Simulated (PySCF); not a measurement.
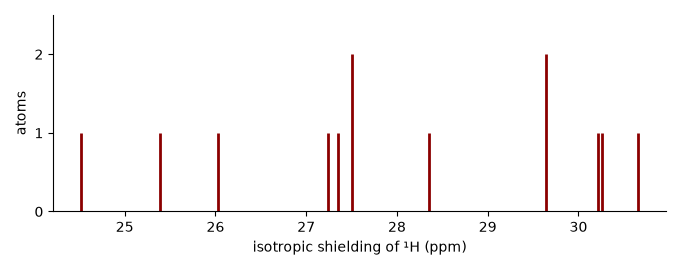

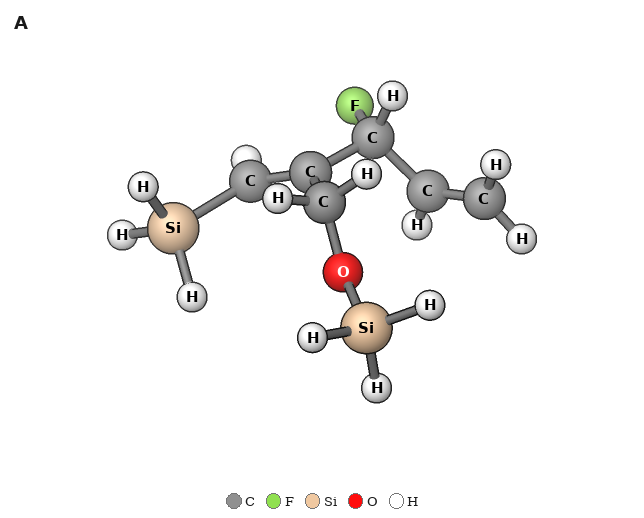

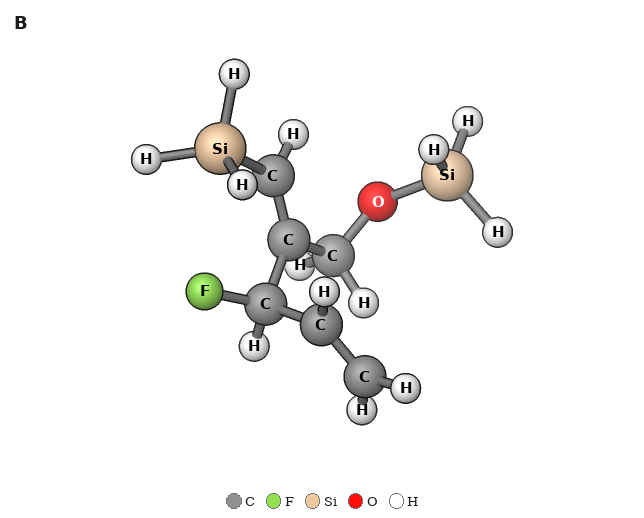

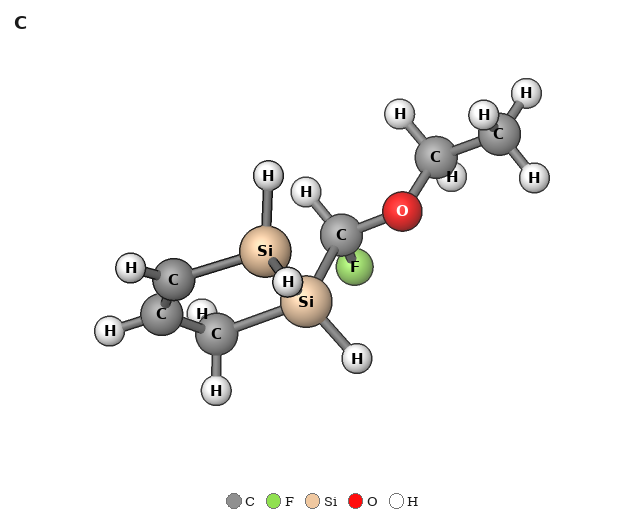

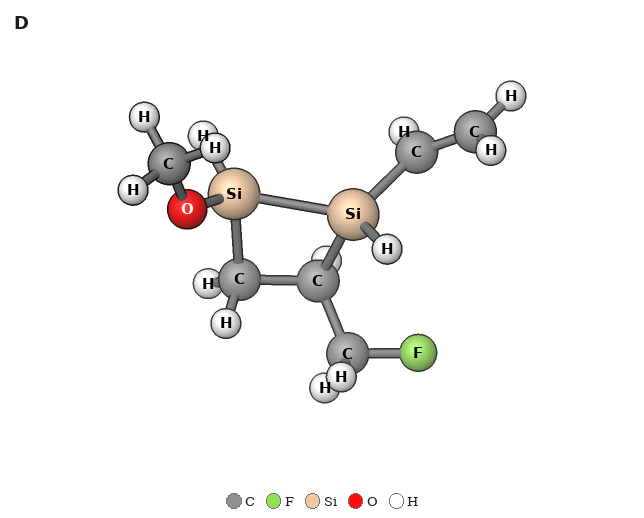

The sticks are computed shieldings of one of the molecules, for one fixed geometry (GFN2-xTB) with near-equal lines merged to their mean. Low shielding means a high chemical shift. Method: GIAO PBE0/pcSseg-1 NMR shielding, non-relativistic, gas phase (PySCF 2.14.0).

Question: Match the spectrum to a structure.

Answer: C, `CCO[C@@H](F)[Si@@H]1CC=C[SiH2]1`. Its 13 H atoms give lines at 24.52, 25.39, 26.03, 27.24, 27.35, 27.50 (2 atoms), 28.35, 29.64 (2 atoms), 30.22, 30.26, 30.66 ppm.

The geometry is semi-empirical. Around Si such bond lengths and angles can be off by a tenth of an ångström or more and by several degrees, and values that hang on the shape move with them.

Time and hardware: 4 timed runs behind this (PBE0/pcSseg-1 NMR shielding; inputs of 23 atoms) took 2 to 2.5 min of wall time each, on one thread of Arm Neoverse N1. The hosts were shared, so the times are rough.
